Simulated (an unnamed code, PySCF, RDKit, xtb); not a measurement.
# Which structure has the formula CH2ClSiSn−?

Task: start from the formula CH2ClSiSn− (charge -1), draw up candidate structures, narrow them down in stages, and characterise the one that lies lowest at 298.15 K.

The funnel: GFN2-xTB relaxations, single points with a density functional, relaxations at BLYP-D3(BJ)/def2-SVPD, harmonic vibrations, and a last energy at a higher level. All values are calculated.

6 further runs of the same task are left out: 6 set aside as unsound or not needed.

**1. Candidates**

All bonding patterns within simple valence rules are listed by program: one Lewis structure each, at most two rings and one unusual centre or charged pair. O–O, O–halogen and N–halogen bonds and N–N–N chains are not drawn. That gives 77 candidates.

c005 [Cl][Sn]1=[Si-][CH2]1; c009 [CH-]=[SnH][Si]Cl (triplet); c010 Cl[SiH-][CH]=[Sn]; c035 [Si]=[CH][SnH-][Cl]; c044 [CH-]=[SnH][Si]Cl; c050 [Cl][Sn@@H]1[C-]=[SiH]1; c065 [CH-]=[SiH][Sn][Cl]; c066 [Si]=[SnH][CH-]Cl (triplet); c099 [Si]=[C](Cl)[SnH2-]; c112 [C-]#[Sn][SiH2]Cl; c117 [CH-]=[Sn]([SiH])[Cl]; c137 C#[Si][SnH-][Cl]; c146 Cl/[C-]=[SiH]/[SnH]; c165 [CH-]=[Si](Cl)[SnH] (triplet); c181 [SiH-]=[C](Cl)[SnH]; c182 Cl[Si]1=[Sn-][CH2]1; c192 Cl[C]1=[SiH][SnH-]1; c193 [C-]#[Si][SnH2][Cl]; c221 [CH]#[Sn][SiH-]Cl; c235 [Si-]#[C][SnH2][Cl]; c238 [Si]=[SnH][CH-]Cl; c258 [CH-]=[SiH][Sn][Cl] (triplet); c263 Cl/[C-]=[SiH]\[SnH] (triplet); c278 ClC[Si]#[Sn-]; c299 [CH2]=[Sn]=[Si-]Cl; c305 Cl[SiH]=[C]=[SnH-]; c306 Cl[CH-][SiH]=[Sn]; c315 C=[Si]=[Sn-][Cl]; c318 Cl/[Si-]=[CH]\[SnH]; c330 Cl[C@@H]1[Si-]=[SnH]1; c335 [SiH-]=[CH][Sn][Cl] (triplet); c346 Cl/[C-]=[SiH]/[SnH] (triplet); c354 [SiH]/[SnH]=[C-]/Cl (triplet); c355 [SiH-]=[Sn]=[CH]Cl; c356 [SiH2-][Sn]#[C]Cl; c361 Cl[CH-][SiH]=[Sn] (triplet); c383 Cl[Si]1=[C-][SnH2]1; c390 [CH2-][Si](Cl)=[Sn]; c391 Cl[C@@H]1[SiH]=[Sn-]1; c409 [SiH-]=[C](Cl)[SnH] (triplet); and 37 more.

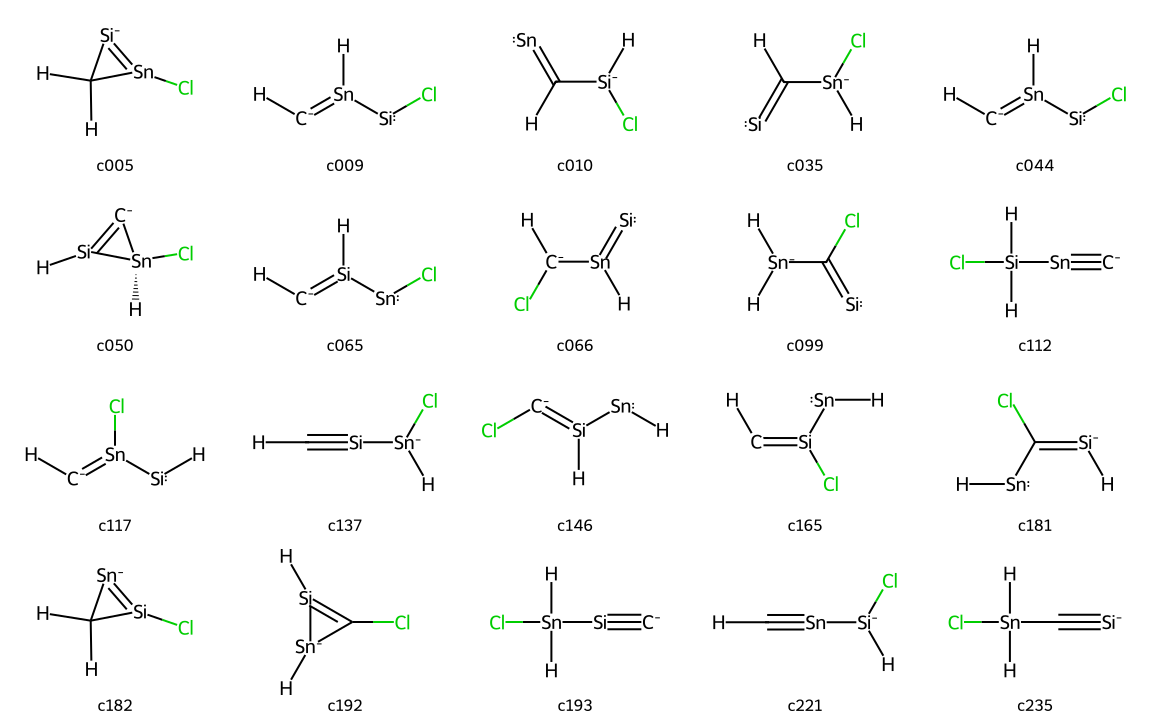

Structural formulas of the candidates (the first 20).

Candidates are built by distance geometry, with a force field where one applies, in up to four conformers (letters a to d). 10 starts with atoms placed at random are added, to find patterns that the rules miss.

**2. Search with GFN2-xTB**

All 117 starts are relaxed the same way. One of them, c066b (enumerated, embedded by distance geometry and UFF), in full:

Input file start.xyz:

```xyz
6
c066b
C     -1.193470     2.146512    -0.721255
Cl    -0.521470     2.426545    -2.327238
Si    -3.943341     3.396607     1.589575
Sn    -2.849751     3.436402    -0.363148
H     -3.330789     4.604104    -1.614726
H     -1.536475     1.085694    -0.579212
```

The run is started by

```bash
$ xtb start.xyz --gfn 2 --opt --chrg -1 --uhf 2
```

Output, cut to the lines that bear on the results:

```text
* xtb version 6.7.1
[...]
          :  # basis functions                  36          :
[...]
          :  # electrons                        22          :
[...]
          :  Hamiltonian                  GFN2-xTB          :
[...]
          :  net charge                         -1          :
          :  unpaired electrons                  2          :
[...]
   *** convergence criteria satisfied after 19 iterations ***
[...]
   *** GEOMETRY OPTIMIZATION CONVERGED AFTER 32 ITERATIONS ***
[...]
   *** convergence criteria satisfied after 3 iterations ***
[...]
         ::                     SUMMARY                     ::
         :::::::::::::::::::::::::::::::::::::::::::::::::::::
         :: total energy             -11.611960712469 Eh    ::
         :: gradient norm              0.000213292815 Eh/a0 ::
         :: HOMO-LUMO gap              0.530000725057 eV    ::
         ::.................................................::
         :: SCC energy               -11.638184885497 Eh    ::
         :: -> isotropic ES            0.139241794940 Eh    ::
         :: -> anisotropic ES         -0.040566985378 Eh    ::
         :: -> anisotropic XC         -0.010835193635 Eh    ::
         :: -> dispersion             -0.019814791003 Eh    ::
         :: repulsion energy           0.026224173028 Eh    ::
         :: add. restraining           0.000000000000 Eh    ::
         :: total charge              -1.000000000213 e     ::
         :::::::::::::::::::::::::::::::::::::::::::::::::::::
[...]
        12        1.0000           -0.1039400              -2.8284 (HOMO)
        13        0.0000           -0.0844628              -2.2984 (LUMO)
[...]
          | TOTAL ENERGY              -11.611960712469 Eh   |
          | GRADIENT NORM               0.000213292815 Eh/α |
          | HOMO-LUMO GAP               0.530000725057 eV   |
           -------------------------------------------------
[...]
```

**3. What the search left**

117 of the 117 relaxations converged; 44 ended on a minimum already found. 73 distinct structures remain, the lowest 22 here:

```csv
label,start,SMILES after,spin,energy (kcal/mol),note
c137a,drawn,C#[Si][SnH-][Cl],singlet,0.0,
c902,random and drawn,[Cl][Sn]1[CH][Si]1.[H] ‡,singlet,1.5,loosely bound
c594a,drawn,[Cl][Sn]1[CH][Si]1.[H] ‡,singlet,1.5,loosely bound
c278a,drawn,C=[Si]=[Sn-][Cl],singlet,2.1,bonds changed
c005a,drawn,[Cl][Sn]1[CH2][Si]1 ‡,singlet,2.7,
c318a,drawn,Cl/[Si-]=[CH]\[SnH],singlet,11.5,
c995a,drawn,[Cl][Si][CH][SnH] ‡,singlet,11.7,bonds changed
c684a,drawn,Cl[SiH2][C]#[Sn-],singlet,12.5,
c065b,drawn and random,[Cl][Sn-]1[CH]=[SiH]1,singlet,13.6,bonds changed
c705a,drawn,[SiH2]=[C]=[Sn-][Cl],singlet,15.1,
c537a,drawn,[SiH2]=[C]=[Sn-][Cl],singlet,15.1,bonds changed
c546,random and drawn,Cl[Si@@H]1[CH]=[Sn-]1,singlet,16.2,
c050a,drawn,[Cl][Sn]1[C][SiH]1.[H] ‡,singlet,17.4,loosely bound
c182a,drawn,Cl[Si]1=[Sn-][CH2]1,singlet,18.3,
c010b,drawn,[SiH-]=[CH][Sn][Cl],singlet,20.7,bonds changed
c299a,drawn,[CH2][Sn][Si][Cl] ‡,singlet,22.2,
c585a,drawn,[Cl][Si]1[C][Sn]1.[H].[H] ‡,singlet,23.1,loosely bound
c745b,drawn,[CH2-][Si](Cl)=[Sn],triplet,25.8,
c957a,drawn,[Cl][Sn]1[CH2][Si]1 ‡,triplet,25.9,bonds changed
c514a,drawn,[Cl][SiH][C][SnH] ‡,singlet,26.4,bonds changed
c010a,drawn,Cl[Si@@H]1[CH]=[Sn-]1,singlet,31.0,bonds changed
c605,random and drawn,[Cl][C][Si][Sn].[H].[H] ‡,singlet,34.3,loosely bound
```

‡ marks the bonded skeleton alone, with all bonds drawn single: no Lewis structure was assigned that passes a check against the bond lengths.

GFN2-xTB has no spin polarisation, so it can't rank spin states and is rough for open shells.

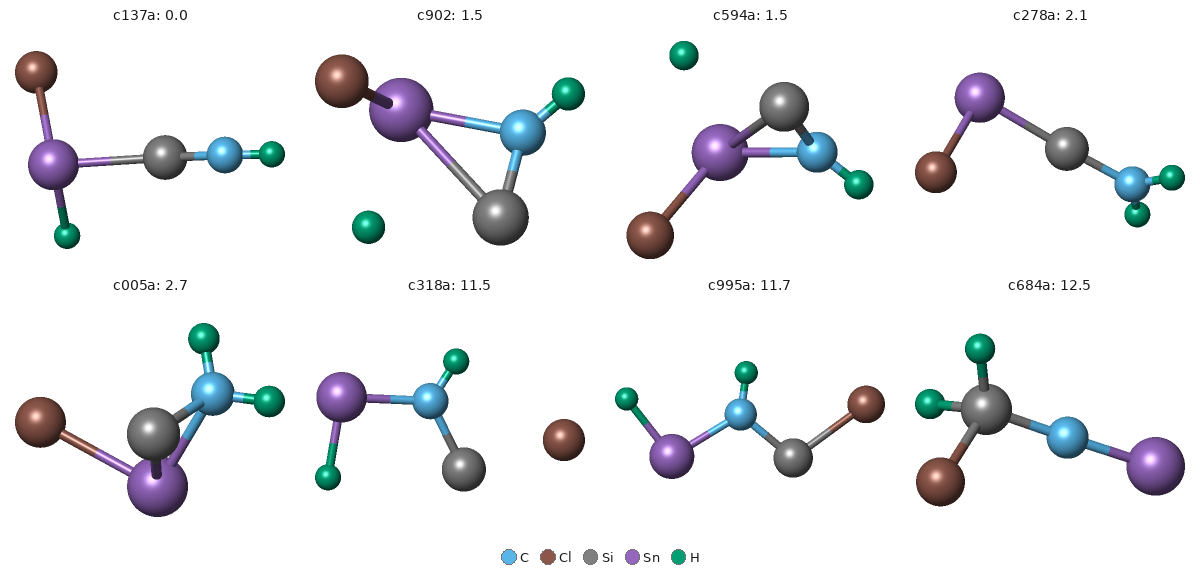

The 8 lowest minima that did not fall apart, with their GFN2-xTB energies in kcal/mol.

**4. Screening with a density functional**

A choice of the minima (the low ones first, few conformers of a pattern, up to a cap) and the lowest that fell apart get a single point at r2SCAN-D4/def2-SVPD on the tight-binding geometry, and one at HF/STO-3G for comparison. The lowest singlets are also tried as triplets at the same geometry (label ending in t). Within 25 kcal/mol but not screened, among others: c585a. The first, c137a:

Input file input.yaml:

```yaml
crystal:
  periodic: [false, false, false]
  atoms:
    - {symbol: C, position_ang: [-1.169901, 3.617491, 0.710283]}
    - {symbol: Cl, position_ang: [1.826504, -0.803074, 1.380356]}
    - {symbol: Si, position_ang: [-0.534539, 2.086497, 0.333477]}
    - {symbol: Sn, position_ang: [1.396540, 0.709710, -0.638209]}
    - {symbol: H, position_ang: [-2.008268, 4.182176, 1.071023]}
    - {symbol: H, position_ang: [-0.069557, -0.315489, -1.873435]}
basis:
  gaussian:
    orbitals: def2-SVPD
total_charge: -1
hamiltonian:
  xc: {name: r2SCAN}
  dispersion: d4
scf:
  lower_state_search: off
```

The run is started by

```bash
$ dft run input.yaml --threads 2 --pin off --max-ram 4350MiB --events-out events.jsonl --progress --plain --runs-dir runs
```

Output, cut to the lines that bear on the results:

```text
Warning: RAYON_NUM_THREADS=2 ignored (pool sized by the plan → 2); use --threads N
Functional definition: r2SCAN
  name "r2SCAN"
[...]
1154 factors; their error is unknown
[...]
mean field -27294.17242047 eV, -1003.0423357978 hartree, gradient 4.4e-6 eV, S^2 0.000000; 0 other end points of the search recorded, 0 dependent functions left out
reference -27294.17243467 eV, -1003.0423363196 hartree; 31, 31 occupied and 88, 88 virtual orbitals, 1154 factors
Total energy: -27294.22530197 eV, -1003.0442791570 hartree
Checks for a lower state left out: stability, starts, cluster_reference, orbital_swaps, neighbouring_geometries, increment
```

Wall time 2.3 s (2 threads of Arm Neoverse V2, shared host).

Relative energies in kcal/mol, each column from its lowest structure that stays in one piece:

```csv
label,SMILES,spin,GFN2-xTB,HF/STO-3G,r2SCAN-D4/def2-SVPD
c546,Cl[Si@@H]1[CH]=[Sn-]1,singlet,16.2,17.1,0.0
c278a,C=[Si]=[Sn-][Cl],singlet,2.1,46.2,2.6
c182a,Cl[Si]1=[Sn-][CH2]1,singlet,18.3,33.0,4.6
c005a,[Cl][Sn]1[CH2][Si]1 ‡,singlet,2.7,0.0,6.0
c318a,Cl/[Si-]=[CH]\[SnH],singlet,11.5,25.7,7.2
c995a,[Cl][Si][CH][SnH] ‡,singlet,11.7,28.0,8.6
c684a,Cl[SiH2][C]#[Sn-],singlet,12.5,50.4,8.9
c065b,[Cl][Sn-]1[CH]=[SiH]1,singlet,13.6,34.3,9.3
c010b,[SiH-]=[CH][Sn][Cl],singlet,20.7,36.1,18.0
c594a,[Cl][Sn]1[CH][Si]1.[H] ‡,singlet,1.5,63.4,21.1
c902,[Cl][Sn]1[CH][Si]1.[H] ‡,singlet,1.5,63.4,21.6
c537a,[SiH2]=[C]=[Sn-][Cl],singlet,15.1,73.5,25.1
c705a,[SiH2]=[C]=[Sn-][Cl],singlet,15.1,74.5,25.5
c299a,[CH2][Sn][Si][Cl] ‡,singlet,22.2,47.5,27.9
c278at,C=[Si]=[Sn-][Cl],triplet,–,–,29.1
c182at,Cl[Si]1=[Sn-][CH2]1,triplet,–,–,33.4
c137a,C#[Si][SnH-][Cl],singlet,0.0,94.3,37.5
c546t,Cl[Si@@H]1[CH]=[Sn-]1,triplet,–,–,48.1
c050a,[Cl][Sn]1[C][SiH]1.[H] ‡,singlet,17.4,138.3,72.7
```

‡ marks the bonded skeleton alone, with all bonds drawn single: no Lewis structure was assigned that passes a check against the bond lengths.

Measured from c546, GFN2-xTB misplaces c050a by 71 kcal/mol against r2SCAN-D4/def2-SVPD, so minima dropped on its energies alone could hide the lowest isomer.

**5. A second chance for lost patterns**

Some ordinary bonding patterns rearranged or fell apart under GFN2-xTB. Their starts are relaxed at r2SCAN-D4/def2-SVPD instead (label ending in r). The first, c050ar:

Input file input.yaml:

```yaml
crystal:
  periodic: [false, false, false]
  atoms:
    - {symbol: C, position_ang: [-0.518814, 2.361553, -1.106981]}
    - {symbol: Cl, position_ang: [-2.007232, 0.061189, 1.391958]}
    - {symbol: Si, position_ang: [0.869943, 1.301907, -0.780676]}
    - {symbol: Sn, position_ang: [-0.418699, 1.809831, 0.981778]}
    - {symbol: H, position_ang: [-0.579420, 3.315182, 1.837696]}
    - {symbol: H, position_ang: [2.111370, 0.681674, -1.262036]}
basis:
  gaussian:
    orbitals: def2-SVPD
total_charge: -1
hamiltonian:
  xc: r2scan
  dispersion: d4
scf:
  lower_state_search: "off"
relax:
  f_tol: 0.01
```

The run is started by

```bash
$ dft run input.yaml --threads 2 --pin off --max-ram 4350MiB --events-out events.jsonl --progress --plain --runs-dir runs
```

Output, cut to the lines that bear on the results:

```text
Warning: RAYON_NUM_THREADS=2 ignored (pool sized by the plan → 2); use --threads N
[...]
[... 2 set-up lines as earlier in the session ...]
[...]
1154 factors; their error is unknown
[...]
mean field -27291.94452766 eV, -1002.9604622470 hartree, gradient 5.7e-6 eV, S^2 0.000000; 0 other end points of the search recorded, 0 dependent functions left out
[...]
reference -27291.94454255 eV, -1002.9604627944 hartree; 31, 31 occupied and 88, 88 virtual orbitals, 1154 factors
[...]
Atom 2 at     0.979943     1.513581    -1.073177 Å, force     0.006451    -0.002714    -0.001567 eV/Å
Atom 3 at    -0.079054     1.700371     1.319011 Å, force    -0.008451     0.001083     0.004093 eV/Å
Atom 4 at    -0.939395     3.176752     1.718976 Å, force     0.001759    -0.003395    -0.001137 eV/Å
Atom 5 at     2.098657     0.521206    -1.315145 Å, force     0.003085    -0.002173    -0.002202 eV/Å
Dipole moment:     0.834483    -0.090979     0.343539 e Å
Checks for a lower state left out: stability, starts, cluster_reference, orbital_swaps, neighbouring_geometries, increment
```

It took 42 s on 2 threads of Arm Neoverse V2, shared host.

Energies at r2SCAN-D4/def2-SVPD after that relaxation, from the lowest structure of the screen (which was not relaxed at this level):

```csv
label,SMILES,spin,energy (kcal/mol)
c050ar,[Cl][Sn@@H]1[C-]=[SiH]1,singlet,69.9
c193ar,[Si-]#[C][SnH2][Cl],singlet,33.6
c278ar,ClC[Si]#[Sn-],singlet,28.5
c383ar,Cl[Si]#[C][SnH2-],singlet,53.0
```

[end of part 1 of 3]
